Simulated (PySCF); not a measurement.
# C₄H₈OSi: core binding energies at several levels of theory, part 3 of 4

PySCF 2.14.0. Atoms count from 0. The steps go on from the part before.

### Step 7. Core-electron binding energies: HF, X2C

The job: settings as JSON, then the geometry in Å.

```
{"job": {"kind": "xps", "xc": "HF"}, "charge": 0, "multiplicity": 1}
C      2.244691     0.746325     0.141831
C      1.148255     0.066503     0.432984
C      0.453980    -1.224458     0.514247
C     -0.258540     0.092298     0.820554
O     -1.195203     0.605484    -0.063763
Si    -2.773890     0.056077    -0.097227
H      2.256922     1.839063     0.186419
H      3.166074     0.238819    -0.158973
H      0.659208    -1.914959     1.340736
H      0.202150    -1.712637    -0.434749
H     -0.483903     0.282939     1.881340
H     -3.411649     0.215321     1.247231
H     -2.831576    -1.387708    -0.482784
H     -3.479523     0.888190    -1.106986
```

Method: delta-SCF UKS HF, pcX-2 on the ionised atom, pcseg-1 elsewhere, spin-free X2C.

Output:

```text
ground state, core basis on atom 0 (C), 159 functions
  cycle   1  E = -520.35760005  |g| = 5.89e-01
  cycle   2  E = -520.44029258  |g| = 3.16e-01
  cycle   3  E = -520.46029999  |g| = 8.17e-02
  cycle   4  E = -520.46226334  |g| = 1.44e-02
  cycle   5  E = -520.46232791  |g| = 3.33e-03
  cycle   6  E = -520.46233257  |g| = 9.46e-04
  cycle   7  E = -520.46233311  |g| = 3.05e-04
  E(ground) = -520.46233311 Eh
hole in C 1s of atom 0
  cycle   1  E = -509.22249637  |g| = 1.49e+00
  cycle   2  E = -509.55423417  |g| = 8.49e-01
  cycle   3  E = -509.79182445  |g| = 1.23e-01
  cycle   4  E = -509.79961226  |g| = 3.98e-02
  cycle   5  E = -509.80089839  |g| = 2.13e-02
  cycle   6  E = -509.80207905  |g| = 1.35e-02
  cycle   7  E = -509.80272464  |g| = 1.00e-02
  cycle   8  E = -509.80314055  |g| = 7.16e-03
  cycle   9  E = -509.80350258  |g| = 3.05e-03
  cycle  10  E = -509.80355726  |g| = 1.36e-03
  cycle  11  E = -509.80356391  |g| = 5.30e-04
  cycle  12  E = -509.80356458  |g| = 1.82e-04
  E(ion) = -509.80356458 Eh   <S^2> = 0.8755   hole on atom = 1.000   binding energy = 290.040 eV
ground state, core basis on atom 1 (C), 159 functions
  cycle   1  E = -520.46641524  |g| = 3.03e-02
  cycle   2  E = -520.46651784  |g| = 7.62e-03
  cycle   3  E = -520.46652871  |g| = 4.37e-03
  cycle   4  E = -520.46653312  |g| = 3.74e-04
  E(ground) = -520.46653312 Eh
hole in C 1s of atom 1
  cycle   1  E = -509.21735601  |g| = 1.51e+00
  cycle   2  E = -509.49199263  |g| = 9.53e-01
  cycle   3  E = -509.78975813  |g| = 1.38e-01
  cycle   4  E = -509.79929302  |g| = 4.08e-02
  cycle   5  E = -509.80074820  |g| = 2.44e-02
  cycle   6  E = -509.80214194  |g| = 1.86e-02
  cycle   7  E = -509.80344632  |g| = 1.54e-02
  cycle   8  E = -509.80501926  |g| = 1.25e-02
  cycle   9  E = -509.80627649  |g| = 6.94e-03
  cycle  10  E = -509.80663560  |g| = 2.48e-03
  cycle  11  E = -509.80665412  |g| = 9.43e-04
  cycle  12  E = -509.80665838  |g| = 4.15e-04
  E(ion) = -509.80665838 Eh   <S^2> = 1.0227   hole on atom = 1.000   binding energy = 290.070 eV
ground state, core basis on atom 2 (C), 159 functions
  cycle   1  E = -520.46322127  |g| = 2.81e-02
  cycle   2  E = -520.46331790  |g| = 5.93e-03
  cycle   3  E = -520.46332657  |g| = 2.91e-03
  cycle   4  E = -520.46332867  |g| = 4.34e-04
  E(ground) = -520.46332867 Eh
hole in C 1s of atom 2
  cycle   1  E = -509.21871522  |g| = 1.50e+00
  cycle   2  E = -509.54833056  |g| = 8.30e-01
  cycle   3  E = -509.77686954  |g| = 1.27e-01
  cycle   4  E = -509.78377969  |g| = 3.58e-02
  cycle   5  E = -509.78457986  |g| = 1.78e-02
  cycle   6  E = -509.78508359  |g| = 1.06e-02
  cycle   7  E = -509.78535360  |g| = 4.97e-03
  cycle   8  E = -509.78542712  |g| = 2.37e-03
  cycle   9  E = -509.78544539  |g| = 1.83e-03
  cycle  10  E = -509.78545643  |g| = 1.74e-03
  cycle  11  E = -509.78547134  |g| = 1.69e-03
  cycle  12  E = -509.78550269  |g| = 1.63e-03
  cycle  13  E = -509.78559526  |g| = 1.42e-03
  cycle  14  E = -509.78571658  |g| = 9.01e-04
  cycle  15  E = -509.78570771  |g| = 6.93e-04
  cycle  16  E = -509.78572146  |g| = 3.18e-04
  E(ion) = -509.78572146 Eh   <S^2> = 0.8457   hole on atom = 1.000   binding energy = 290.552 eV
ground state, core basis on atom 3 (C), 159 functions
  cycle   1  E = -520.46701026  |g| = 3.23e-02
  cycle   2  E = -520.46715043  |g| = 6.70e-03
  cycle   3  E = -520.46716078  |g| = 2.97e-03
  cycle   4  E = -520.46716300  |g| = 4.34e-04
  E(ground) = -520.46716300 Eh
hole in C 1s of atom 3
  cycle   1  E = -509.16133659  |g| = 1.50e+00
  cycle   2  E = -509.45576980  |g| = 8.97e-01
  cycle   3  E = -509.71917004  |g| = 1.44e-01
  cycle   4  E = -509.72810937  |g| = 3.73e-02
  cycle   5  E = -509.72904941  |g| = 1.98e-02
  cycle   6  E = -509.72961581  |g| = 1.24e-02
  cycle   7  E = -509.73001474  |g| = 6.07e-03
  cycle   8  E = -509.73013414  |g| = 2.75e-03
  cycle   9  E = -509.73015845  |g| = 2.01e-03
  cycle  10  E = -509.73017267  |g| = 1.90e-03
  cycle  11  E = -509.73018860  |g| = 1.85e-03
  cycle  12  E = -509.73021343  |g| = 1.81e-03
  cycle  13  E = -509.73028191  |g| = 1.69e-03
  cycle  14  E = -509.73043689  |g| = 1.20e-03
  cycle  15  E = -509.73048017  |g| = 6.25e-04
  cycle  16  E = -509.73047560  |g| = 5.68e-04
  cycle  17  E = -509.73048176  |g| = 2.68e-04
  E(ion) = -509.73048176 Eh   <S^2> = 0.8608   hole on atom = 1.000   binding energy = 292.160 eV
ground state, core basis on atom 4 (O), 159 functions
  cycle   1  E = -520.49795012  |g| = 4.08e-02
  cycle   2  E = -520.49812325  |g| = 1.07e-02
  cycle   3  E = -520.49814132  |g| = 5.93e-03
  cycle   4  E = -520.49814769  |g| = 6.95e-04
  cycle   5  E = -520.49814793  |g| = 2.55e-04
  E(ground) = -520.49814793 Eh
hole in O 1s of atom 4
  cycle   1  E = -499.92527923  |g| = 2.21e+00
  cycle   2  E = -500.44071691  |g| = 1.19e+00
  cycle   3  E = -500.74965704  |g| = 1.10e-01
  cycle   4  E = -500.75338277  |g| = 2.20e-02
  cycle   5  E = -500.75376925  |g| = 1.24e-02
  cycle   6  E = -500.75391617  |g| = 4.88e-03
  cycle   7  E = -500.75394383  |g| = 1.74e-03
  cycle   8  E = -500.75394790  |g| = 8.45e-04
  cycle   9  E = -500.75394958  |g| = 6.33e-04
  cycle  10  E = -500.75395105  |g| = 5.96e-04
  cycle  11  E = -500.75395266  |g| = 5.84e-04
  cycle  12  E = -500.75395584  |g| = 5.68e-04
  cycle  13  E = -500.75396756  |g| = 5.15e-04
  cycle  14  E = -500.75399275  |g| = 3.69e-04
  cycle  15  E = -500.75400053  |g| = 2.31e-04
  E(ion) = -500.75400053 Eh   <S^2> = 0.7812   hole on atom = 1.000   binding energy = 537.266 eV
ground state, core basis on atom 5 (Si), 170 functions
  cycle   1  E = -520.53522753  |g| = 8.36e-02
  cycle   2  E = -520.53561103  |g| = 2.95e-02
  cycle   3  E = -520.53573794  |g| = 1.14e-02
  cycle   4  E = -520.53576267  |g| = 8.98e-04
  cycle   5  E = -520.53576306  |g| = 3.14e-04
  E(ground) = -520.53576306 Eh
hole in Si 1s of atom 5
  cycle   1  E = -451.57098054  |g| = 4.31e+00
  cycle   2  E = -452.51817970  |g| = 9.93e-01
  cycle   3  E = -452.60740614  |g| = 9.67e-02
  cycle   4  E = -452.60963979  |g| = 4.22e-02
  cycle   5  E = -452.61035027  |g| = 8.25e-03
  cycle   6  E = -452.61041464  |g| = 3.44e-03
  cycle   7  E = -452.61043592  |g| = 1.71e-03
  cycle   8  E = -452.61044292  |g| = 7.95e-04
  cycle   9  E = -452.61044438  |g| = 4.17e-04
  E(ion) = -452.61044438 Eh   <S^2> = 0.7545   hole on atom = 1.000   binding energy = 1848.342 eV
hole in Si 2p of atom 5
  cycle   1  E = -516.28588556  |g| = 1.20e+00
  cycle   2  E = -516.57188520  |g| = 3.81e-01
  cycle   3  E = -516.59571530  |g| = 4.14e-02
  cycle   4  E = -516.59640168  |g| = 2.30e-02
  cycle   5  E = -516.59668242  |g| = 7.66e-03
  cycle   6  E = -516.59676780  |g| = 3.93e-03
  cycle   7  E = -516.59680118  |g| = 1.80e-03
  cycle   8  E = -516.59680868  |g| = 8.18e-04
  cycle   9  E = -516.59681014  |g| = 3.79e-04
  E(ion) = -516.59681014 Eh   <S^2> = 0.7587   hole on atom = 1.002   binding energy = 107.184 eV
  2p3/2 = 106.978 eV   2p1/2 = 107.573 eV
```

Run time: 78 s. Hardware: 1 thread of Arm Neoverse N1, shared host; peak memory 0.66 GiB.

Binding energies by hole, beside the orbital energy of the ground state; the difference holds orbital relaxation and, for a density functional, its self-interaction error:

```tsv
hole	stands for	environment	ΔSCF (eV; 2p as the shell's mean)	−ε (eV)	⟨S²⟩
C1s on C0	C0	terminal =CH2 carbon	290.04 (doubtful)	305.8	0.876
C1s on C1	C1	fully substituted alkene carbon	290.07 (doubtful)	306.1	1.023
C1s on C2	C2	three-membered-ring carbon	290.55	306.0	0.846
C1s on C3	C3	three-membered-ring carbon	292.16 (doubtful)	307.6	0.861
O1s on O4	O4	oxygen bonded to C, Si	537.27	559.8	0.781
Si1s on Si5	Si5	silicon bonded to O, 3 H	1848.34	1876.6	0.755
Si2p on Si5	Si5	silicon bonded to O, 3 H	107.18	115.6	0.759
```

Doubtful: the ion did not converge, its hole moved, or its ⟨S²⟩ is well above 0.75.

With the spin-orbit splitting: Si5 2p3/2 106.98, 2p1/2 107.57 eV. The table gives each 2p level as the mean over the whole 2p shell (two parts 2p3/2, one part 2p1/2), which differs a little from the single hole in the log.

### Step 8. X-ray photoelectron lines: SCAN, X2C

The job, as its differences from that of step 7:

```diff
@@ -1,2 +1,2 @@
-{"job": {"kind": "xps", "xc": "HF"}, "charge": 0, "multiplicity": 1}
+{"job": {"kind": "xps", "basis": "pcX-1"}, "charge": 0, "multiplicity": 1}
 C      2.244691     0.746325     0.141831
```

Method: delta-SCF UKS SCAN, pcX-1 on the ionised atom, pcseg-1 elsewhere, spin-free X2C.

Output:

```text
ground state, core basis on atom 0 (C), 138 functions
  cycle   1  E = -522.28709118  |g| = 6.56e-01
  cycle   2  E = -522.07638994  |g| = 1.21e+00
  cycle   3  E = -522.37274671  |g| = 1.69e-01
  cycle   4  E = -522.37881627  |g| = 5.04e-02
  cycle   5  E = -522.37943365  |g| = 1.56e-02
  cycle   6  E = -522.37948159  |g| = 9.63e-03
  cycle   7  E = -522.37950493  |g| = 2.02e-03
  cycle   8  E = -522.37950535  |g| = 5.67e-04
  cycle   9  E = -522.37950537  |g| = 9.84e-05
  E(ground) = -522.42303168 Eh
hole in C 1s of atom 0
  cycle   1  E = -511.13343016  |g| = 1.50e+00
  cycle   2  E = -509.12143345  |g| = 2.14e+00
  cycle   3  E = -511.38989431  |g| = 7.71e-01
  cycle   4  E = -511.62986537  |g| = 4.14e-01
  cycle   5  E = -511.69886704  |g| = 1.56e-01
  cycle   6  E = -511.70891884  |g| = 5.01e-02
  cycle   7  E = -511.71012868  |g| = 1.09e-02
  cycle   8  E = -511.71019839  |g| = 6.64e-03
  cycle   9  E = -511.71022916  |g| = 3.73e-03
  cycle  10  E = -511.71024639  |g| = 1.43e-03
  cycle  11  E = -511.71025093  |g| = 6.57e-04
  cycle  12  E = -511.71025140  |g| = 4.27e-04
  E(ion) = -511.75334989 Eh   <S^2> = 0.7865   hole on atom = 1.000   binding energy = 290.337 eV
ground state, core basis on atom 1 (C), 138 functions
  cycle   1  E = -522.37884628  |g| = 5.70e-02
  cycle   2  E = -522.37578141  |g| = 1.20e-01
  cycle   3  E = -522.37960062  |g| = 9.01e-03
  cycle   4  E = -522.37962126  |g| = 4.17e-03
  cycle   5  E = -522.37962412  |g| = 5.81e-04
  cycle   6  E = -522.37962440  |g| = 2.29e-04
  E(ground) = -522.42368611 Eh
hole in C 1s of atom 1
  cycle   1  E = -511.12101728  |g| = 1.52e+00
  cycle   2  E = -508.51616630  |g| = 2.36e+00
  cycle   3  E = -511.39828918  |g| = 6.85e-01
  cycle   4  E = -511.59253199  |g| = 4.72e-01
  cycle   5  E = -511.68965620  |g| = 1.51e-01
  cycle   6  E = -511.70115670  |g| = 2.84e-02
  cycle   7  E = -511.70159700  |g| = 1.58e-02
  cycle   8  E = -511.70177188  |g| = 8.89e-03
  cycle   9  E = -511.70190196  |g| = 5.41e-03
  cycle  10  E = -511.70200017  |g| = 4.83e-03
  cycle  11  E = -511.70205872  |g| = 2.89e-03
  cycle  12  E = -511.70208381  |g| = 1.50e-03
  cycle  13  E = -511.70208914  |g| = 6.29e-04
  cycle  14  E = -511.70208785  |g| = 1.93e-04
  E(ion) = -511.74497256 Eh   <S^2> = 0.8348   hole on atom = 1.000   binding energy = 290.583 eV
ground state, core basis on atom 2 (C), 138 functions
  cycle   1  E = -522.37849609  |g| = 4.32e-02
  cycle   2  E = -522.37771797  |g| = 6.86e-02
  cycle   3  E = -522.37887007  |g| = 1.23e-02
  cycle   4  E = -522.37890009  |g| = 5.91e-03
  cycle   5  E = -522.37891088  |g| = 8.83e-04
  cycle   6  E = -522.37890992  |g| = 3.12e-04
  E(ground) = -522.42257889 Eh
hole in C 1s of atom 2
  cycle   1  E = -511.12459553  |g| = 1.51e+00
  cycle   2  E = -510.13199900  |g| = 2.00e+00
  cycle   3  E = -511.55605012  |g| = 5.46e-01
  cycle   4  E = -511.61650169  |g| = 4.03e-01
  cycle   5  E = -511.69369964  |g| = 7.00e-02
  cycle   6  E = -511.69545414  |g| = 3.16e-02
  cycle   7  E = -511.69593119  |g| = 9.93e-03
  cycle   8  E = -511.69596560  |g| = 5.66e-03
  cycle   9  E = -511.69598934  |g| = 1.53e-03
  cycle  10  E = -511.69599299  |g| = 9.61e-04
  cycle  11  E = -511.69599548  |g| = 6.89e-04
  cycle  12  E = -511.69599661  |g| = 4.95e-04
  E(ion) = -511.73872165 Eh   <S^2> = 0.7712   hole on atom = 1.000   binding energy = 290.723 eV
ground state, core basis on atom 3 (C), 138 functions
  cycle   1  E = -522.37894424  |g| = 4.28e-02
  cycle   2  E = -522.37848966  |g| = 5.87e-02
  cycle   3  E = -522.37932802  |g| = 5.39e-03
  cycle   4  E = -522.37932893  |g| = 5.15e-03
  cycle   5  E = -522.37933468  |g| = 9.07e-04
  cycle   6  E = -522.37933469  |g| = 3.32e-04
  E(ground) = -522.42233676 Eh
hole in C 1s of atom 3
  cycle   1  E = -511.06802938  |g| = 1.52e+00
  cycle   2  E = -509.52529004  |g| = 2.32e+00
  cycle   3  E = -511.52235369  |g| = 4.85e-01
  cycle   4  E = -511.55779145  |g| = 3.77e-01
  cycle   5  E = -511.63305802  |g| = 1.03e-01
  cycle   6  E = -511.63795734  |g| = 2.91e-02
  cycle   7  E = -511.63834010  |g| = 1.13e-02
  cycle   8  E = -511.63839403  |g| = 6.07e-03
  cycle   9  E = -511.63841864  |g| = 2.10e-03
  cycle  10  E = -511.63842310  |g| = 1.10e-03
  cycle  11  E = -511.63842741  |g| = 8.55e-04
  cycle  12  E = -511.63842966  |g| = 6.60e-04
  cycle  13  E = -511.63843089  |g| = 5.12e-04
  cycle  14  E = -511.63843524  |g| = 2.65e-04
  E(ion) = -511.68039737 Eh   <S^2> = 0.7750   hole on atom = 1.000   binding energy = 292.303 eV
ground state, core basis on atom 4 (O), 138 functions
  cycle   1  E = -522.38127384  |g| = 3.55e-02
  cycle   2  E = -522.38098986  |g| = 4.45e-02
  cycle   3  E = -522.38146506  |g| = 1.02e-02
  cycle   4  E = -522.38147639  |g| = 7.67e-03
  cycle   5  E = -522.38148975  |g| = 9.52e-04
  cycle   6  E = -522.38149096  |g| = 3.37e-04
  E(ground) = -522.42233102 Eh
hole in O 1s of atom 4
  cycle   1  E = -501.77855495  |g| = 2.22e+00
  cycle   2  E = -500.79550198  |g| = 2.42e+00
  cycle   3  E = -502.39220970  |g| = 6.59e-01
  cycle   4  E = -502.48998002  |g| = 4.46e-01
  cycle   5  E = -502.59211837  |g| = 1.48e-01
  cycle   6  E = -502.60199369  |g| = 6.68e-02
  cycle   7  E = -502.60418799  |g| = 7.75e-03
  cycle   8  E = -502.60421106  |g| = 4.06e-03
  cycle   9  E = -502.60421987  |g| = 1.31e-03
  cycle  10  E = -502.60422148  |g| = 6.42e-04
  cycle  11  E = -502.60422284  |g| = 5.48e-04
  cycle  12  E = -502.60422395  |g| = 4.90e-04
  E(ion) = -502.64587241 Eh   <S^2> = 0.7623   hole on atom = 1.000   binding energy = 538.145 eV
ground state, core basis on atom 5 (Si), 150 functions
  cycle   1  E = -522.47690463  |g| = 1.83e-01
  cycle   2  E = -522.47693163  |g| = 4.11e-02
  cycle   3  E = -522.47676552  |g| = 4.24e-02
  cycle   4  E = -522.47704428  |g| = 1.42e-02
  cycle   5  E = -522.47708206  |g| = 1.59e-03
  cycle   6  E = -522.47708170  |g| = 5.03e-04
  cycle   7  E = -522.47708180  |g| = 1.03e-04
  E(ground) = -522.47902987 Eh
hole in Si 1s of atom 5
  cycle   1  E = -453.52964648  |g| = 4.35e+00
  cycle   2  E = -452.21872213  |g| = 2.40e+00
  cycle   3  E = -449.80083600  |g| = 2.45e+00
  cycle   4  E = -454.45462839  |g| = 4.77e-01
  cycle   5  E = -454.49515421  |g| = 4.50e-01
  cycle   6  E = -454.56825881  |g| = 1.36e-01
  cycle   7  E = -454.57783972  |g| = 2.98e-02
  cycle   8  E = -454.57810403  |g| = 2.04e-02
  cycle   9  E = -454.57828336  |g| = 8.86e-03
  cycle  10  E = -454.57832203  |g| = 3.31e-03
  cycle  11  E = -454.57832861  |g| = 4.45e-04
  E(ion) = -454.58826826 Eh   <S^2> = 0.7523   hole on atom = 1.000   binding energy = 1847.402 eV
hole in Si 2p of atom 5
  cycle   1  E = -518.18684732  |g| = 1.22e+00
  cycle   2  E = -516.71069410  |g| = 1.53e+00
  cycle   3  E = -518.13140693  |g| = 7.80e-01
  cycle   4  E = -518.47307315  |g| = 1.88e-01
  cycle   5  E = -518.48802553  |g| = 1.77e-01
  cycle   6  E = -518.50005590  |g| = 5.50e-02
  cycle   7  E = -518.50135216  |g| = 1.53e-02
  cycle   8  E = -518.50144777  |g| = 7.14e-03
  cycle   9  E = -518.50147117  |g| = 3.06e-03
  cycle  10  E = -518.50147544  |g| = 8.19e-04
  cycle  11  E = -518.50147606  |g| = 2.10e-04
  E(ion) = -518.51480089 Eh   <S^2> = 0.7518   hole on atom = 1.002   binding energy = 107.872 eV
  2p3/2 = 107.618 eV   2p1/2 = 108.241 eV
```

Run time: 82 s. Hardware: 1 thread of Arm Neoverse N1, shared host; peak memory 0.56 GiB.

The holes in one table. −ε is the ground-state orbital energy:

```tsv
hole	stands for	environment	ΔSCF (eV; 2p as the shell's mean)	−ε (eV)	⟨S²⟩
C1s on C0	C0	terminal =CH2 carbon	290.34	273.6	0.787
C1s on C1	C1	fully substituted alkene carbon	290.58	274.0	0.835
C1s on C2	C2	three-membered-ring carbon	290.72	273.9	0.771
C1s on C3	C3	three-membered-ring carbon	292.30	275.4	0.775
O1s on O4	O4	oxygen bonded to C, Si	538.14	516.6	0.762
Si1s on Si5	Si5	silicon bonded to O, 3 H	1847.40	1794.0	0.752
Si2p on Si5	Si5	silicon bonded to O, 3 H	107.83	96.8	0.752
```

With the spin-orbit splitting: Si5 2p3/2 107.62, 2p1/2 108.24 eV. The table gives each 2p level as the mean over the whole 2p shell (two parts 2p3/2, one part 2p1/2), which differs a little from the single hole in the log.

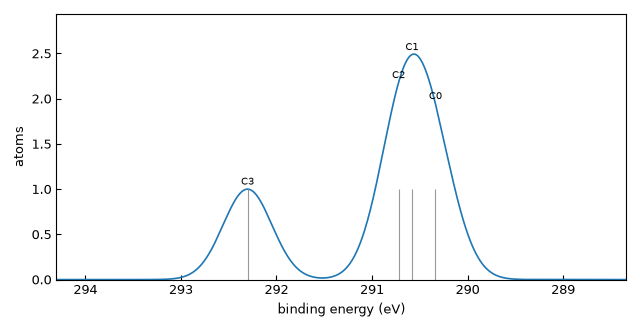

The C1s photoelectron lines, weighted by the number of atoms. Lines are broadened to a width of 0.60 eV (Gaussian).

[end of part 3 of 4]
